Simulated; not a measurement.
# Cd vacancy in CdTe: how the atoms around it move

A Cd vacancy in CdTe, a crystal with space group F4̄3m: charge state +1, in a supercell of 23 atoms whose total spin moment was set to 1 μB. The atoms were relaxed with r²SCAN.

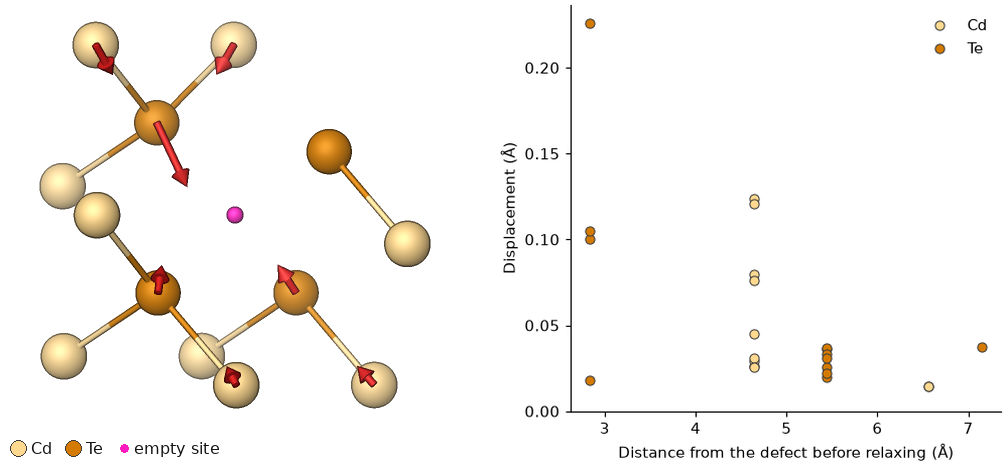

Left: the surroundings of the defect before relaxing, with arrows 7 times as long as the displacements. Right: how far each atom moves.

The nearest neighbours of the empty site are four Te. Their distance from it shrinks from 2.84 to 2.75 Å on average. They don't all do so alike: afterwards they lie between 2.62 and 2.86 Å away. The largest displacement is 0.23 Å; beyond 4.6 Å, half the shortest distance between a defect and its periodic image, no atom moves by more than 0.04 Å.

Measured cost: 14 min on 4 threads of Arm Neoverse V2, shared host (relaxation of atoms, r2SCAN, spin-polarised, Cd11Te12, 23 atoms, charge +1, k-mesh 2×2×2, cutoff 500 eV).
